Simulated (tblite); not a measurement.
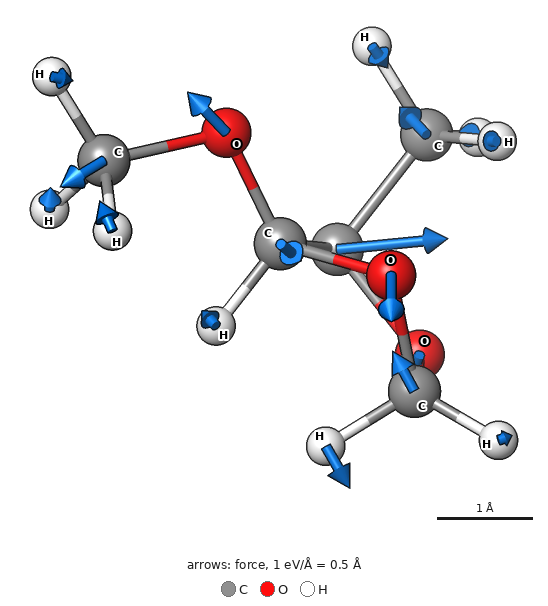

Starting geometry of C$_{5}$H$_{9}$O$_{3}$ (multiplicity 2) with the computed forces as blue arrows. The picture is a ball-and-stick view, seen at a tilt.

Method: tblite, GFN2-xTB geometry optimisation, gas phase. 

Is this structure relaxed? If not, where do the atoms go?

Answer. It isn't relaxed: the largest force vector, on a C atom, is 2.49 eV/Å. The final displacements have little in common with the starting forces (cosine between the two patterns 0.21). The atom that moves furthest after the best rigid fit is an O atom (1.80 Å). By element the largest moves are O 1.80 Å, H 1.51 Å, C 0.54 Å. Some distances before and after: C–O 1.337 → 1.406 Å, C–C 1.536 → 1.479 Å, C–O 1.414 → 1.379 Å, C–H 1.078 → 1.106 Å. Bond angles that change, for instance: C–C–C 107.3° → 125.8°, O–C–C 104.3° → 119.5°, C–O–C 96.8° → 106.6°. Among other motions, torsion angles change about C–O by about 50°. Over 170 geometry steps the energy falls by 1.699 eV.

The GFN2-xTB geometry optimisation behind this (17 atoms in its input) needed 1.1 s of wall time on one thread of Arm Neoverse V1, with a peak memory of 0.18 GiB. The host was shared with other jobs.
